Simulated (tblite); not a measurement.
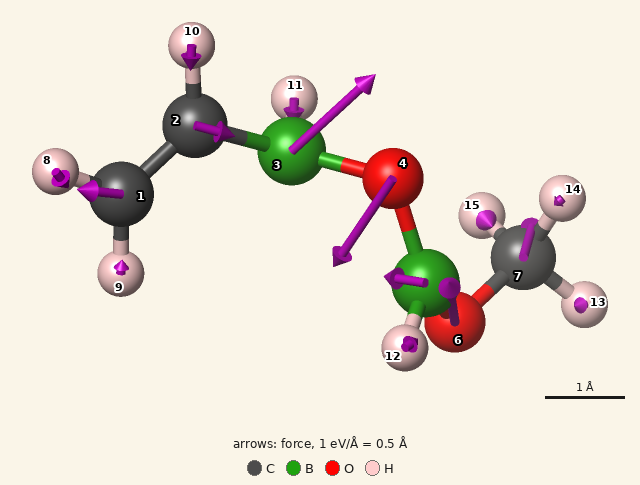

Starting geometry of C₃H₈B₂O₂ with the computed forces as purple arrows. A ball-and-stick model, seen at a tilt.

These are results of GFN2-xTB geometry optimisation, gas phase (tblite), not measurements. 

**What follows when this structure is relaxed?**

It isn't relaxed: the largest force vector, on an O atom, is 3.38 eV/Å. The final displacements have little in common with the starting forces (cosine between the two patterns 0.11). The atom that moves furthest after the best rigid fit is an H atom (2.43 Å). Largest moves by element: H 2.43 Å, B 1.13 Å, C 1.09 Å, O 0.52 Å. Among the contacts that change: B–O 1.449 → 1.309 Å, B–O 1.436 → 1.323 Å, B–O 1.445 → 1.353 Å, C–H 1.131 → 1.094 Å. Among the angles between lasting bonds that change: B–O–B 113.6° → 163.3°, B–O–C 114.0° → 122.3°, C–B–H 113.2° → 120.8°. Among other motions, groups turn about B–O by about 40°, C–O by about 30°. The energy falls by 1.943 eV in 209 geometry steps.

The GFN2-xTB geometry optimisation behind this (15 atoms in its input) took 0.61 s of wall time on one thread of AMD EPYC 9B45, with a peak memory of 0.18 GiB. The host was shared, so the time is rough.
